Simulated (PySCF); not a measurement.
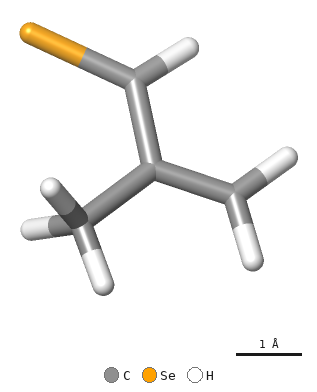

C4H6Se, before the relaxation. The picture is a stick view, seen at a tilt.

The start comes from GFN2-xTB. Its atoms were then displaced at random by about 0.01 Å.

These are results of PBE0-D3(BJ)/def2-SVP geometry optimisation, gas phase (PySCF), not measurements.

```xyz
11

C    -0.1826    1.4387    0.3592
C     0.0605    0.1800    0.0481
C    -1.0306   -0.8130   -0.2518
C     1.4638   -0.2493   -0.0080
Se    1.9883   -1.8845   -0.4244
H    -1.2166    1.8399    0.3995
H     0.5899    2.1721    0.5622
H    -0.9242   -1.6420    0.4451
H    -0.8823   -1.2027   -1.2293
H    -1.9982   -0.3638   -0.1512
H     2.1701    0.4988    0.2348
```

What does the optimiser find from here?

Answer. After 6 geometry steps the energy has fallen by 13.1 kJ/mol. The largest move after the best rigid fit is that of H8, 0.063 Å. Largest moves by element: H 0.063 Å, Se 0.062 Å, C 0.020 Å. Among the contacts that change: C3–H9 1.063 → 1.101 Å, C1–C2 1.319 → 1.352 Å, C3–H10 1.072 → 1.098 Å, C1–H6 1.110 → 1.093 Å. Among the angles between lasting bonds that change: H6–C1–H7 114.4° → 117.3°, C2–C1–H7 123.9° → 121.0°, C2–C3–H8 107.7° → 110.5°.

The structure at the end:

```xyz
11

C    -0.1879    1.4573    0.3648
C     0.0609    0.1682    0.0435
C    -1.0288   -0.8161   -0.2458
C     1.4504   -0.2517   -0.0145
Se    2.0448   -1.8657   -0.4079
H    -1.2077    1.8468    0.4272
H     0.6292    2.1538    0.5727
H    -0.9827   -1.6607    0.4590
H    -0.9014   -1.2499   -1.2493
H    -2.0190   -0.3458   -0.1789
H     2.1802    0.5379    0.2135
```

After the run, drawn alike:

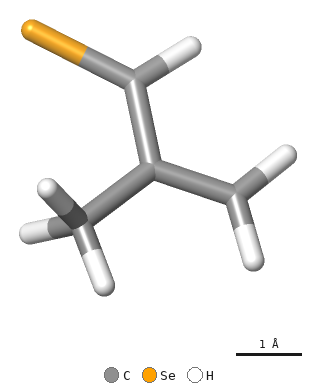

The PBE0-D3(BJ)/def2-SVP geometry optimisation behind this (11 atoms in its input) took 34 s on one thread of AMD EPYC 7B13, with a peak memory of 0.52 GiB. The host was shared with other jobs.
